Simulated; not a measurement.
# Si on a two-dimensional sheet of AlP of the honeycomb type: a probe moved over the surface at fixed height, part 2 of 2

A grid of calculations on Si on a two-dimensional sheet of AlP of the honeycomb type (2 atoms of substrate and one adsorbate in a 1 × 1 cell), to see where the energy is lowest and how it rises around there.

DFT PBE+D3(BJ), scalar-relativistic, plane waves, PAW. Earlier steps stand in the parts before.

### Step 8. Point (1/6, 2/6) of the map's two axes

The input, input.yaml:

```yaml
crystal:
  lattice:
    - [3.9263056458, 0.0, 0.0]
    - [-1.9631528229, 3.4002804323, 0.0]
    - [0.0, 0.0, 17.4087508995]
  atoms:
    - { symbol: Al, position: [0.3333333333, 0.6666666667, 0.230272173] }
    - { symbol: P, position: [0.6666666667, 0.3333333333, 0.2297695006] }
    - { symbol: Si, position: [0.5, 1.0, 0.3911108234], spin: 2.0 }
basis:
  ecutwfc: 420
kpoints:
  mp_grid: { grid: [9, 9, 1] }
hamiltonian:
  xc: pbe
  pseudopotentials: { kind: paw, paw: { folder: soft_1 } }
  dispersion: d3bj
scf:
  occupations: { method: gaussian, width: 0.05 }
output:
  forces: true
  eigenvalues: true
  populations: true
  write_density: true
  write_potential: true
  elf: true
  volumetric_format: npy
magnetization:
  spin_polarized: true
efield:
  axis: 3
  dipole_correction: true
  ramp_width: 0.04
```

The run is started by

```sh
dft run input.yaml --threads 1 --pin off --max-ram 3072MiB --backend cpu --events-out ev --progress --plain --runs-dir out
```

The program printed, shortened:

```text
Warning: RAYON_NUM_THREADS=1 ignored (pool sized by the plan → 1); use --threads N
[...]
Pseudopotentials: kind: paw
Pseudopotential: Al, paw, valence charge 3, recommended cutoff 420 eV (normal), <dir>
Pseudopotential: P, paw, valence charge 5, recommended cutoff 420 eV (normal), <dir>
Pseudopotential: Si, paw, valence charge 4, recommended cutoff 420 eV (normal), <dir>
Functional definition: PBE
[...]
Crystal: 3 atoms, lattice volume = 232.416 Å³
Basis set: ecut = 420 eV, 4583 PW (Γ), exchange–correlation on 54×54×240 points (8 copies of the dense FFT grid, shifted against one another)
Bands: 11, of which v1, the nominal top of the filled ones, is band 6 counted from 1 (5 counted from 0)
Symmetry: 2 space group operations
k-points: 25 of 81 (time reversal used)
[...]
Starting moments: Σ|m| = 2 μB on 1 of 3 sites
[...]
SCF iter   1: F=—  HF=-1927.357164 eV  |F-HF|=—  |Δ(HF+E_count)|=         —  Δρ=1.56e-2 (↑1.56e-2 ↓1.24e-2)  dr2=2.74e0  dr2_m=1.61e-1  M=0.938 μB ∫|m|=0.977 μB  β_m=0.30  ethr=3.10e-3  p=0.000 e·Å  D=3.58e-8 V/Å  ΔV_dip=-0.00 eV  dr2_dipole=1.43e-1  V_vac-E_F(+/−)=5.16/5.16 eV  [...]
WARN: the starting moments were not kept: the SCF closed with an absolute magnetisation of 7.7e-4 μB, where they sum to 2 μB in size (1 site). That is at most 0.1 of that sum. Measured as dr2_m measures the in/out step, that magnetisation stands 3.7e-8 eV from none, at or under the [...]
WARN: The input density's exchange-correlation potential varies sharply where the density is thin. Do not read a vacuum level from v_tot or v_xc, or from such a field of the output density. On a cell that repeats whose density bears no net charge and no dipole along the vacuum's axis use [...]
Absolute magnetization: 0.0008 μB (∫|ρ↑−ρ↓|, with the PAW one-centre terms)
Spin contamination: 0.0000 ħ² per cell (⟨S²⟩ above its minimum at these occupations)
Per-site moments (μB) at R_I (Å): [(3.6834310449006834e-5, 0.9350840862438685), (6.023320448401393e-5, 0.9350840862438685), (0.0002326297678526514, 1.2460406511644295)]
Free energy (F): -1927.181287 eV
[...]
E sigma→0 (E₀):  -1927.179259 eV
Entropy (-TS):   -0.004056 eV (-1.352 meV/atom)
Fermi energy:    -1.025577 eV
Dipole field:    D = -0.034080 V/Å  (p = -0.043773 e·Å, saw-weighted, corrected)
Work function:   Φ+ = 4.0771 eV   Φ− = 3.4838 eV
Levels:          The Fermi level and band energies are counted from a zero that moves with the ramp; work functions are not
[...]
--- Forces (eV/Å), atoms counted from 1 ---
  atom   1  Al     0.00000000     0.20444382     0.95620490
  atom   2  P      0.00000000    -0.54243880     0.27087163
  atom   3  Si     0.00000000     0.33799498    -1.22707715
[...]
--- Band table (eV; the first three rows and the last of 50) ---
  k-point 0 ↑: bands = ["-13.5484", "-8.6584", "-4.7593", "-3.7975", "-3.7747", "-1.2720", "0.1788", "1.0371", "1.2801", "1.8639", "2.0875"]
[...]
--- Löwdin populations: 3 sites ---
  site symbol       q [e]    m [muB]
     0     Al      2.5634     0.0001
     1      P      5.3192     0.0001
     2     Si      3.9965     0.0004
  spilling = 0.010075 (of n_electrons = 12.000000)
```

It took 67 s on 1 thread of Arm Neoverse V1, shared host; peak memory 0.45 GiB.

This gives work function 4.08 eV (top face), 3.48 eV (bottom face); dipole along +c -0.044 e·Å per cell.

### Step 9. The run at (1/6, 4/6) of the map's two axes

Edit input.yaml of step 8 so:

```diff
@@ -8,3 +8,3 @@
     - { symbol: P, position: [0.6666666667, 0.3333333333, 0.2297695006] }
-    - { symbol: Si, position: [0.5, 1.0, 0.3911108234], spin: 2.0 }
+    - { symbol: Si, position: [0.5, 1.3333333333, 0.3911108234], spin: 2.0 }
 basis:
@@ -23,6 +23,2 @@
   populations: true
-  write_density: true
-  write_potential: true
-  elf: true
-  volumetric_format: npy
 magnetization:
```

The run is started by

```sh
dft run input.yaml --threads 1 --pin off --max-ram 3072MiB --backend cpu --events-out ev --progress --plain --runs-dir out
```

The program printed, shortened:

```text
[...]
WARN: the starting moments were not kept: the SCF closed with an absolute magnetisation of 6.7e-6 μB, where they sum to 2 μB in size (1 site). That is at most 0.1 of that sum. Measured as dr2_m measures the in/out step, that magnetisation stands 3.1e-12 eV from none, at or under the [...]
SCF converged after 22 iterations
Magnetization: -0.0000 μB (6.0000 up, 6.0000 down)
Absolute magnetization: 0.0000 μB (∫|ρ↑−ρ↓|, with the PAW one-centre terms)
Spin contamination: 0.0000 ħ² per cell (⟨S²⟩ above its minimum at these occupations)
Per-site moments (μB) at R_I (Å): [(-4.782667835571362e-7, 0.9350840862407883), (1.9275986089390114e-7, 0.9350840862407883), (6.250562798364016e-7, 1.1896388713160764)]
Free energy (F): -1927.322799 eV
[...]
E sigma→0 (E₀):  -1927.321746 eV
Entropy (-TS):   -0.002106 eV (-0.702 meV/atom)
Fermi energy:    -0.715879 eV
Dipole field:    D = -0.037599 V/Å  (p = -0.048293 e·Å, saw-weighted, corrected)
Work function:   Φ+ = 3.7620 eV   Φ− = 3.1075 eV
Levels:          The Fermi level and band energies are counted from a zero that moves with the ramp; work functions are not
[...]
--- Forces (eV/Å), atoms counted from 1 ---
  atom   1  Al     0.10348980    -0.07853408     0.93236343
  atom   2  P     -0.40527156     0.03009110     0.47937169
  atom   3  Si     0.30177946     0.04844459    -1.41173560
[...]
--- Band table (eV; the first three rows and the last of 82) ---
  k-point 0 ↑: bands = ["-13.6216", "-8.4860", "-4.7763", "-3.8653", "-3.8514", "-0.8919", "-0.0115", "1.3078", "1.3836", "1.8268", "1.9991"]
[...]
--- Löwdin populations: 3 sites ---
  site symbol       q [e]    m [muB]
     0     Al      2.5452    -0.0000
     1      P      5.3191     0.0000
     2     Si      4.0095     0.0000
  spilling = 0.010510 (of n_electrons = 12.000000)
```

Wall time 58 s (1 thread of Arm Neoverse V1, shared host); peak memory 0.52 GiB.

From the log: work function 3.76 eV (top face), 3.11 eV (bottom face); dipole along +c -0.048 e·Å per cell.

### Step 10. Grid point (3/6, 2/6) of the map's two axes

Edit input.yaml of step 9 so:

```diff
@@ -8,3 +8,3 @@
     - { symbol: P, position: [0.6666666667, 0.3333333333, 0.2297695006] }
-    - { symbol: Si, position: [0.5, 1.3333333333, 0.3911108234], spin: 2.0 }
+    - { symbol: Si, position: [0.8333333333, 1.0, 0.3911108234], spin: 2.0 }
 basis:
```

The run is started by

```sh
dft run input.yaml --threads 1 --pin off --max-ram 3072MiB --backend cpu --events-out ev --progress --plain --runs-dir out
```

The program printed, shortened:

```text
Warning: RAYON_NUM_THREADS=1 ignored (pool sized by the plan → 1); use --threads N
[...]
[... 5 set-up lines as earlier in the session ...]
[...]
Crystal: 3 atoms, lattice volume = 232.416 Å³
Basis set: ecut = 420 eV, 4583 PW (Γ), exchange–correlation on 54×54×240 points (8 copies of the dense FFT grid, shifted against one another)
Bands: 11, of which v1, the nominal top of the filled ones, is band 6 counted from 1 (5 counted from 0)
[... 1 set-up line as earlier in the session ...]
k-points: 41 of 81 (time reversal used)
[...]
Starting moments: Σ|m| = 2 μB on 1 of 3 sites
[...]
Free energy (F): -1926.855087 eV
[...]
E sigma→0 (E₀):  -1926.853542 eV
Entropy (-TS):   -0.003090 eV (-1.030 meV/atom)
Fermi energy:    -1.223486 eV
Dipole field:    D = -0.023178 V/Å  (p = -0.029770 e·Å, saw-weighted, corrected)
Work function:   Φ+ = 4.2328 eV   Φ− = 3.8293 eV
Levels:          The Fermi level and band energies are counted from a zero that moves with the ramp; work functions are not
[...]
--- Forces (eV/Å), atoms counted from 1 ---
  atom   1  Al     0.05617835     0.07104497     0.69506039
  atom   2  P      0.23964382    -0.21183154     0.06495069
  atom   3  Si    -0.29582457     0.14078675    -0.76001137
[...]
--- Band table (eV; the first three rows and the last of 82) ---
  k-point 0 ↑: bands = ["-13.5141", "-8.8367", "-4.7435", "-3.7763", "-3.7546", "-1.4861", "0.2715", "0.8759", "1.0725", "1.7796", "2.0065"]
[...]
--- Löwdin populations: 3 sites ---
  site symbol       q [e]    m [muB]
     0     Al      2.5506     0.0331
     1      P      5.3457     0.0062
     2     Si      3.9858     0.1960
  spilling = 0.009833 (of n_electrons = 12.000000)
```

Wall time 56 s (1 thread of Arm Neoverse V1, shared host); peak memory 0.52 GiB.

From the log: work function 4.23 eV (top face), 3.83 eV (bottom face); dipole along +c -0.030 e·Å per cell.

### Step 11. The map

10 points were computed, 26 more follow by symmetry. Energies in eV, from the lowest computed point:

| position of Si3 along the second surface vector, from above Al1 ↓, position of Si3 along the first surface vector, from above Al1 → | 0/6 | 1/6 | 2/6 | 3/6 | 4/6 | 5/6 |
| --- | --- | --- | --- | --- | --- | --- |
| 5/6 | 0.417 | 0.245 | 0.104 | 0.104 | 0.245 | 0.417 |
| 4/6 | 0.357 | 0.104 | 0.000 | 0.104 | 0.357 | 0.506 |
| 3/6 | 0.322 | 0.104 | 0.104 | 0.322 | 0.572 | 0.572 |
| 2/6 | 0.357 | 0.245 | 0.357 | 0.572 | 0.674 | 0.572 |
| 1/6 | 0.417 | 0.417 | 0.506 | 0.572 | 0.572 | 0.506 |
| 0/6 | 0.452 | 0.417 | 0.357 | 0.322 | 0.357 | 0.417 |

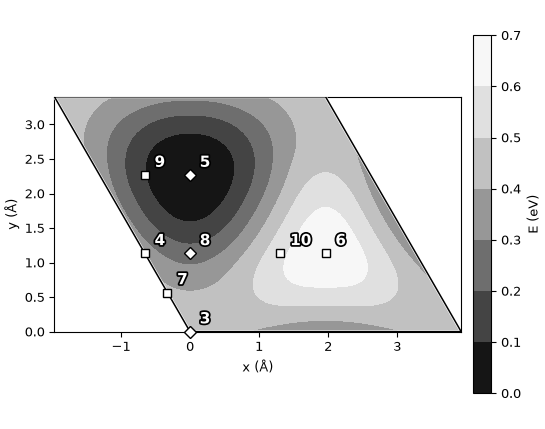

The map; numbers mark the steps of this session that print a point's run. The picture shows filled contours, the outline of one cell of the plane. Between grid points the surface is interpolated.

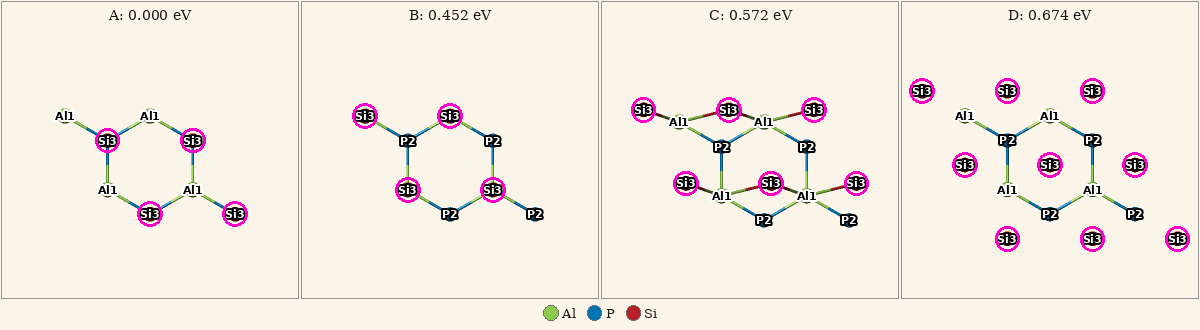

Structures on the grid, at one scale: A at (2/6, 4/6) of the map's two axes; B at (0/6, 0/6) of the map's two axes; C at (4/6, 1/6) of the map's two axes; D at (4/6, 2/6) of the map's two axes. Rings mark the moved atoms.

The work function of the top face (eV) at each point:

| position of Si3 along the second surface vector, from above Al1 ↓, position of Si3 along the first surface vector, from above Al1 → | 0/6 | 1/6 | 2/6 | 3/6 | 4/6 | 5/6 |
| --- | --- | --- | --- | --- | --- | --- |
| 5/6 | 4.46 | 4.08 | 3.76 | 3.76 | 4.08 | 4.46 |
| 4/6 | 4.13 | 3.76 | 3.62 | 3.76 | 4.13 | 4.36 |
| 3/6 | 3.96 | 3.76 | 3.76 | 3.96 | 4.23 | 4.23 |
| 2/6 | 4.13 | 4.08 | 4.13 | 4.23 | 4.35 | 4.23 |
| 1/6 | 4.46 | 4.46 | 4.36 | 4.23 | 4.23 | 4.36 |
| 0/6 | 4.70 | 4.46 | 4.13 | 3.96 | 4.13 | 4.46 |

On the same grid, magnetic moment (μB per cell):

| position of Si3 along the second surface vector, from above Al1 ↓, position of Si3 along the first surface vector, from above Al1 → | 0/6 | 1/6 | 2/6 | 3/6 | 4/6 | 5/6 |
| --- | --- | --- | --- | --- | --- | --- |
| 5/6 | 0.04 | 0.00 | 0.00 | 0.00 | 0.00 | 0.04 |
| 4/6 | 0.21 | 0.00 | 0.00 | 0.00 | 0.21 | 0.00 |
| 3/6 | 0.18 | 0.00 | 0.00 | 0.18 | 0.24 | 0.24 |
| 2/6 | 0.21 | 0.00 | 0.21 | 0.24 | 0.47 | 0.24 |
| 1/6 | 0.04 | 0.04 | 0.00 | 0.24 | 0.24 | 0.00 |
| 0/6 | 0.45 | 0.04 | 0.21 | 0.18 | 0.21 | 0.04 |

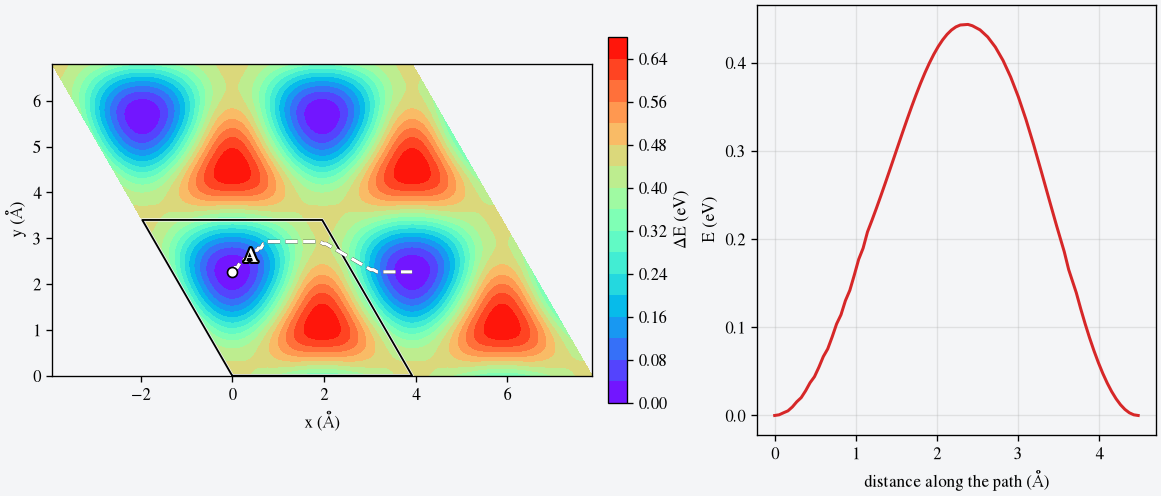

The easiest path on the interpolated surface, from A. The picture shows filled contours, a line along the lowest path, the outline of one cell of the 2 × 2 shown, the energy along the path at the right. Between grid points the surface is interpolated.

### Step 12. Outcome

The summary covers parts 1 to 2.

| quantity | value |
| --- | --- |
| lowest point | the top site over a surface P atom, (2/6, 4/6) of the map's two axes |
| highest computed point | (4/6, 2/6) of the map's two axes, 0.674 eV above the lowest |
| work function of the top face (eV) | 3.62 at (2/6, 4/6) of the map's two axes to 4.70 at (0/6, 0/6) of the map's two axes; 3.62 at the lowest point |
| magnetic moment (μB per cell) | 0.00 at (1/6, 3/6) of the map's two axes to 0.47 at (4/6, 2/6) of the map's two axes; 0.00 at the lowest point |
| time for all points | 7.6 min on 1 thread, shared host |

The lowest computed point is at the top site over a surface P atom, (2/6, 4/6) of the map's two axes. No other kind of well shows on this grid. The highest computed point, a sixfold hollow (Al–Al–Al–P–P–P), (4/6, 2/6) of the map's two axes, lies 0.674 eV above the lowest. On the interpolated surface the easiest way out of the lowest well to its copy in the next cell or period passes a barrier of about 0.44 eV. The host is rigid and the atom is kept to this plane, so wells and barriers of the map are not those of diffusion.
